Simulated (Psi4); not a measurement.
SiH$_{2}$Br$_{2}$: property calculation

System: SiH$_{2}$Br$_{2}$, SMILES Br[SiH2]Br.
Method: MN15/def2-TZVPD, RKS (Psi4 1.11).

The geometry comes from this level: PBE0-D4/def2-TZVP.

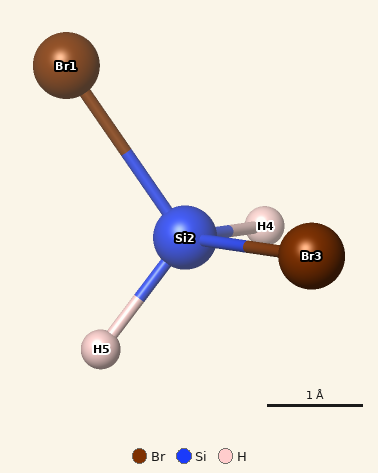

*The structure as given in the input (ball-and-stick view, seen at a tilt; atoms are numbered from 1 in the order of the input).*

## Input (input.dat)
```
memory 1.6 GB

molecule geom {
  0 1
  Br    -1.672690    -1.239290     0.362310
  Si     0.158230    -0.046290     0.054680
  Br    -0.295570     1.814160    -1.042010
  H      1.103430    -0.843230    -0.751710
  H      0.706590     0.314640     1.376730
  symmetry c1
}

set puream true
set scf_type df
set dft_radial_points 15
set dft_spherical_points 26

result, w = energy("mn15/def2-TZVPD", return_wfn=True)
oeprop(w, "DIPOLE", "QUADRUPOLE", "MULLIKEN_CHARGES", "LOWDIN_CHARGES", title="MN15")
```

Run on 1 thread of Intel Xeon @ 2.70GHz, 189 GiB of memory available, shared host.

Launch command:
```bash
psi4 -i input.dat -o output.dat -n 1
```

## Output
```
Psi4 1.11 release

   => Loading Basis Set <=

    Name: DEF2-TZVPD
    Role: ORBITAL
    Keyword: BASIS

         ---------------------------------------------------------
                                   SCF
                              RKS Reference
                        1 Threads,   1525 MiB Core
         ---------------------------------------------------------

  ==> Geometry <==

    Molecular point group: c1
    Full point group: C1

    Geometry (in Angstrom), charge = 0, multiplicity = 1:

       Center              X                  Y                   Z               Mass
    ------------   -----------------  -----------------  -----------------  -----------------
         BR          -0.878985967288    -1.471096314277     0.636394597735    78.918337600000
         SI           0.951934032712    -0.278096314277     0.328764597735    27.976926534650
         BR           0.498134032712     1.582353685723    -0.767925402265    78.918337600000
         H            1.897134032712    -1.075036314277    -0.477625402265     1.007825032230
         H            1.500294032712     0.082833685723     1.650814597735     1.007825032230

  Running in c1 symmetry.

  Rotational constants: A =      0.35506  B =      0.03220  C =      0.02984 [cm^-1]
  Rotational constants: A =  10644.46415  B =    965.22209  C =    894.49061 [MHz]
  Nuclear repulsion =  448.279262821226382

  Charge       = 0
  Multiplicity = 1
  Electrons    = 86
  Nalpha       = 43
  Nbeta        = 43

  ==> Algorithm <==

  SCF Algorithm Type is DF.
  DIIS enabled.
  MOM disabled.
  Fractional occupation disabled.
  Guess Type is SAD.
  Energy threshold   = 1.00e-06
  Density threshold  = 1.00e-06
  Integral threshold = 1.00e-12

  ==> Primary Basis <==

  Basis Set: DEF2-TZVPD
    Blend: DEF2-TZVPD
    Number of shells: 63
    Number of basis functions: 175
    Number of Cartesian functions: 197
    Spherical Harmonics?: true
    Max angular momentum: 3

  ==> DFT Potential <==

   => LibXC <=

    Version 7.1.2

   => Composite Functional: MN15 <=

   MN15 Hybrid Meta-GGA Exchange-Correlation Functional

    Deriv               =              1
    GGA                 =           TRUE
    Meta                =           TRUE

    Exchange Hybrid     =           TRUE
    MP2 Hybrid          =          FALSE

   => Exchange Functionals <=

    1.0000   XC_HYB_MGGA_X_MN15

   => Exact (HF) Exchange <=

    0.4400               HF

   => Correlation Functionals <=

    1.0000   XC_MGGA_C_MN15

   => LibXC Density Thresholds  <==

    XC_MGGA_C_MN15:  1.00E-15
    XC_HYB_MGGA_X_MN15:  1.00E-15

   => Molecular Quadrature <=

    Radial Scheme          =       TREUTLER
    Pruning Scheme         =           NONE
    Nuclear Scheme         =       TREUTLER

    Blocking Scheme        =         OCTREE
    BS radius alpha        =              1
    Pruning alpha          =              1
    Radial Points          =             15
    Spherical Points       =             26
    Total Points           =           1922
    Total Blocks           =             27
    Max Points             =            228
    Max Functions          =            168
    Weights Tolerance      =       1.00E-15

   => Loading Basis Set <=

    Name: (DEF2-TZVPD AUX)
    Role: JKFIT
    Keyword: DF_BASIS_SCF

  ==> Integral Setup <==

  DFHelper Memory: AOs need 0.165 GiB; user supplied 1.096 GiB.
  SCF_SUBTYPE=INCORE selected. In-core MEM_DF algorithm will be used.
  Using in-core AOs.

  ==> MemDFJK: Density-Fitted J/K Matrices <==

    J tasked:                   Yes
    K tasked:                   Yes
    wK tasked:                   No
    Memory [MiB]:              1122
    Algorithm:                 Core
    Schwarz Cutoff:           1E-12
    Mask sparsity (%):       2.9910
    Fitting Condition:        1E-10

   => Auxiliary Basis Set <=

  Basis Set: (DEF2-TZVPD AUX)
    Blend: DEF2-UNIVERSAL-JKFIT
    Number of shells: 170
    Number of basis functions: 696
    Number of Cartesian functions: 937
    Spherical Harmonics?: true
    Max angular momentum: 5

  Cached 100.0% of DFT collocation blocks in 0.021 [GiB].

  Minimum eigenvalue in the overlap matrix is 3.3984693320E-04.
  Reciprocal condition number of the overlap matrix is 4.4588537803E-05.
    Using symmetric orthogonalization.

  ==> Pre-Iterations <==

  SCF Guess: Superposition of Atomic Densities via on-the-fly atomic UHF (no occupation information).

   -------------------------
    Irrep   Nso     Nmo
   -------------------------
     A        175     175
   -------------------------
    Total     175     175
   -------------------------

  ==> Iterations <==

                           Total Energy        Delta E     RMS |[F,P]|

   @DF-RKS iter SAD: -5439.25932680890219   -5.43926e+03   0.00000e+00
   @DF-RKS iter   1: -5441.72489720207250   -2.46557e+00   1.24118e-02 ADIIS/DIIS
   @DF-RKS iter   2: -5441.80125006782509   -7.63529e-02   1.19431e-02 ADIIS/DIIS
   @DF-RKS iter   3: -5442.36570210650370   -5.64452e-01   6.55066e-04 ADIIS/DIIS
   @DF-RKS iter   4: -5442.36954559506648   -3.84349e-03   2.98979e-04 ADIIS/DIIS
   @DF-RKS iter   5: -5442.37077277978460   -1.22718e-03   6.30533e-05 DIIS
   @DF-RKS iter   6: -5442.37084329158370   -7.05118e-05   6.71076e-06 DIIS
   @DF-RKS iter   7: -5442.37084391728149   -6.25698e-07   2.19245e-06 DIIS
   @DF-RKS iter   8: -5442.37084400381900   -8.65375e-08   3.04225e-07 DIIS
  Energy and wave function converged.

  ==> Post-Iterations <==

   Electrons on quadrature grid:
      Ntotal   =   85.6591757383 ; deviation = -3.408e-01

    Orbital Energies [Eh]
    ---------------------

    Doubly Occupied:

       1A   -481.138356     2A   -481.138343     3A    -65.306847
       4A    -62.214790     5A    -62.214778     6A    -55.735523
       7A    -55.735501     8A    -55.728197     9A    -55.728167
      10A    -55.727970    11A    -55.727954    12A     -8.136777
      13A     -8.136765    14A     -6.151409    15A     -6.151391
      16A     -6.142810    17A     -6.142784    18A     -6.142441
      19A     -6.142428    20A     -5.230125    21A     -3.704720
      22A     -3.702646    23A     -3.700592    24A     -2.697755
      25A     -2.697744    26A     -2.695078    27A     -2.695066
      28A     -2.694292    29A     -2.694280    30A     -2.688283
      31A     -2.688272    32A     -2.688141    33A     -2.688130
      34A     -0.843563    35A     -0.819521    36A     -0.587745
      37A     -0.439817    38A     -0.429227    39A     -0.422732
      40A     -0.355747    41A     -0.350038    42A     -0.338092
      43A     -0.337570

    Virtual:

      44A     -0.012916    45A      0.003289    46A      0.025176
      47A      0.045456    48A      0.048061    49A      0.063611
      50A      0.067947    51A      0.072823    52A      0.084742
      53A      0.087533    54A      0.105657    55A      0.115457
      56A      0.125826    57A      0.140525    58A      0.141617
      59A      0.147711    60A      0.165490    61A      0.173427
      62A      0.178172    63A      0.198620    64A      0.206064
      65A      0.211883    66A      0.215028    67A      0.229160
      68A      0.239379    69A      0.240826    70A      0.244263
      71A      0.255088    72A      0.268375    73A      0.314911
      74A      0.325214    75A      0.329238    76A      0.338986
      77A      0.349118    78A      0.378718    79A      0.389145
      80A      0.395594    81A      0.401610    82A      0.418668
      83A      0.447129    84A      0.451923    85A      0.464503
      86A      0.470851    87A      0.482474    88A      0.484806
      89A      0.489804    90A      0.499271    91A      0.511651
      92A      0.523061    93A      0.532390    94A      0.547782
      95A      0.563111    96A      0.580610    97A      0.605420
      98A      0.615654    99A      0.617448   100A      0.656133
     101A      0.667223   102A      0.676292   103A      0.681258
     104A      0.709004   105A      1.006226   106A      1.006557
     107A      1.045409   108A      1.059949   109A      1.061111
     110A      1.094525   111A      1.131420   112A      1.147530
     113A      1.162309   114A      1.164408   115A      1.178766
     116A      1.183805   117A      1.192448   118A      1.262227
     119A      1.440957   120A      1.443462   121A      1.444858
     122A      1.445829   123A      1.463426   124A      1.472330
     125A      1.474551   126A      1.481734   127A      1.483253
     128A      1.486786   129A      1.487660   130A      1.492880
     131A      1.500778   132A      1.513762   133A      1.523895
     134A      1.556925   135A      1.570832   136A      1.571038
     137A      1.612426   138A      1.703186   139A      1.729253
     140A      1.730297   141A      1.740568   142A      1.761341
     143A      1.773405   144A      1.798313   145A      1.801492
     146A      1.897033   147A      1.907785   148A      1.913872
     149A      1.975849   150A      1.977371   151A      2.022378
     152A      2.049767   153A      2.057992   154A      2.067664
     155A      2.350145   156A      2.411566   157A      2.453493
     158A      2.699248   159A      2.863479   160A      3.885428
     161A      3.890054   162A      3.893311   163A      3.902664
     164A      3.907757   165A      3.918729   166A      3.934997
     167A      3.961549   168A      3.995386   169A      4.001405
     170A      6.115424   171A      6.134511   172A      6.199295
     173A      7.143741   174A      7.148239   175A     10.267943

    Final Occupation by Irrep:
              A
    DOCC [    43 ]
    NA   [    43 ]
    NB   [    43 ]

  @DF-RKS Final Energy: -5442.37084400381900

   => Energetics <=

    Nuclear Repulsion Energy =            448.2792628212263821
    One-Electron Energy =               -8459.3752450916708767
    Two-Electron Energy =                2688.2806471523003893
    DFT Exchange-Correlation Energy =    -119.5555088856742572
    Empirical Dispersion Energy =           0.0000000000000000
    VV10 Nonlocal Energy =                  0.0000000000000000
    Total Energy =                      -5442.3708440038190020

Computation Completed

Properties will be evaluated at   0.000000,   0.000000,   0.000000 [a0]

Properties computed using the SCF density matrix

 Multipole Moments:

 ------------------------------------------------------------------------------------
     Multipole            Electronic (a.u.)      Nuclear  (a.u.)        Total (a.u.)
 ------------------------------------------------------------------------------------

 L = 1.  Multiply by 2.5417464519 to convert [e a0] to [Debye]
 Dipole X            :         -6.1144643            6.4150284            0.3005641
 Dipole Y            :          1.7857902           -1.8737448           -0.0879545
 Dipole Z            :         -2.1114727            2.2153550            0.1038823
 Magnitude           :                                                    0.3299489

 ------------------------------------------------------------------------------------

	total time  =          4 seconds =       0.07 minutes

Properties will be evaluated at   0.000000,   0.000000,   0.000000 [a0]

Properties computed using the MN15 density matrix

 Multipole Moments:

 ------------------------------------------------------------------------------------
     Multipole            Electronic (a.u.)      Nuclear  (a.u.)        Total (a.u.)
 ------------------------------------------------------------------------------------

 L = 1.  Multiply by 2.5417464519 to convert [e a0] to [Debye]
 Dipole X            :         -6.1144643            6.4150284            0.3005641
 Dipole Y            :          1.7857902           -1.8737448           -0.0879545
 Dipole Z            :         -2.1114727            2.2153550            0.1038823
 Magnitude           :                                                    0.3299489

 L = 2.  Multiply by 1.3450342976 to convert [e a0^2] to [Debye ang]
 Quadrupole XX       :       -230.8948221          193.7762692          -37.1185529
 Quadrupole XY       :       -240.5026970          240.0611887           -0.4415083
 Quadrupole XZ       :         96.9407056          -96.4717830            0.4689226
 Quadrupole YY       :       -629.8554204          591.4545936          -38.4008267
 Quadrupole YZ       :        271.0853265         -271.1375404           -0.0522139
 Quadrupole ZZ       :       -178.5056813          140.2760113          -38.2296700
 Traceless XX        :        115.5238191         -114.7260221            0.7977970
 Traceless YY        :       -283.4367791          282.9523023           -0.4844769
 Traceless ZZ        :        167.9129600         -168.2262801           -0.3133201

 ------------------------------------------------------------------------------------
  Mulliken Charges: (a.u.)
   Center  Symbol    Alpha    Beta     Spin     Total
       1    BR    17.60401 17.60401  0.00000 -0.20803
       2    SI     6.58520  6.58520  0.00000  0.82960
       3    BR    17.60403 17.60403  0.00000 -0.20806
       4     H     0.60338  0.60338  0.00000 -0.20675
       5     H     0.60338  0.60338  0.00000 -0.20675

   Total alpha = 43.00000, Total beta = 43.00000, Total charge = -0.00000

  Lowdin Charges: (a.u.)
   Center  Symbol    Alpha    Beta     Spin     Total
       1    BR    17.36559 17.36559  0.00000  0.26882
       2    SI     7.16365  7.16365  0.00000 -0.32730
       3    BR    17.36559 17.36559  0.00000  0.26883
       4     H     0.55259  0.55259  0.00000 -0.10517
       5     H     0.55259  0.55259  0.00000 -0.10517

  Total alpha = 43.00000, Total beta = 43.00000, Total charge =  0.00000

    Psi4 run time: 0:00:04.72
```

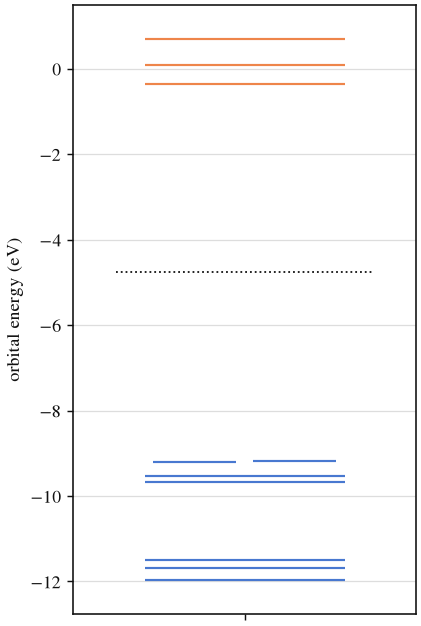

*Orbital energies near the frontier; the dotted line parts filled from empty levels, and levels within 0.02 eV of each other stand side by side.*

Highest filled −9.19 eV, lowest empty −0.35 eV, 8.84 eV apart.

## Results in brief

| quantity | value |
| --- | --- |
| outcome | converged |
| total energy | −5442.370844 hartree |
| basis functions | 175 |
| HOMO | −9.19 eV |
| LUMO | −0.35 eV |
| dipole moment | 0.84 D |
| wall time | 6.3 s |
| peak memory | 0.42 GiB |

These settings are looser than, or depart from, a standard set-up, so the numbers are not reference values for this system.
